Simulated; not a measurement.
```xyz
8
charge -1, multiplicity 1
C     0.0492    1.8743   -1.4028
C     0.3806    1.0611   -0.5154
Si    0.7824   -0.1580    0.7087
N    -0.1094   -1.6818    0.6448
H     2.2164   -0.5998    0.6561
H     0.5496    0.3171    2.1139
H     0.0275   -2.1543   -0.2416
H    -1.1083   -1.5306    0.7303
```

Work out the structure from the coordinates.

Formula C2H4NSi(-). This geometry has Cs symmetry. Coordination: 1 C linear; 1 Si tetrahedral; 1 N trigonal pyramidal.

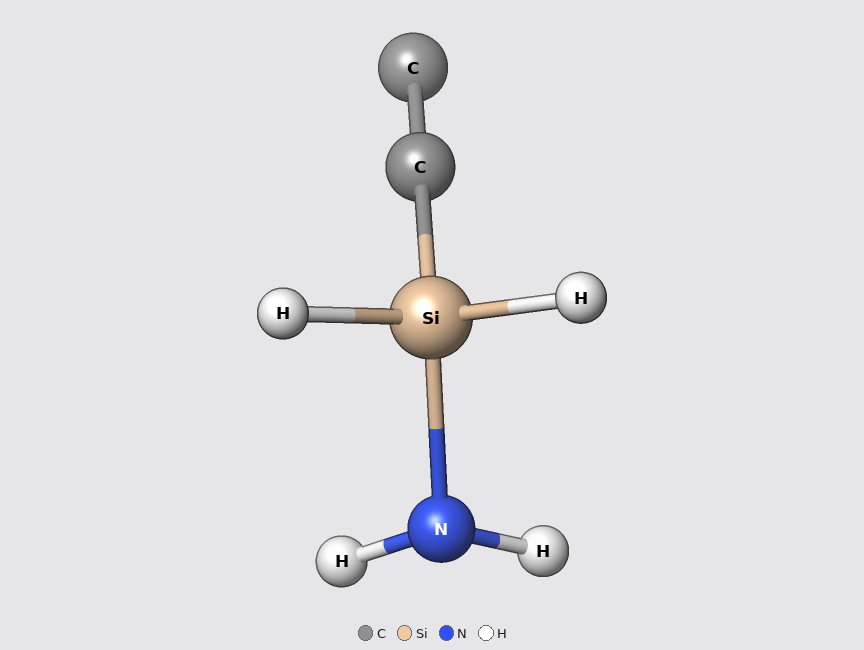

Source: calculation with the program.

Timing: the CCSD(T)/def2-TZVPPD run behind this (8 atoms in its input) took 29 s on 2 threads of AMD EPYC 9B45. The host was shared, so the time is rough. The program was a development build.
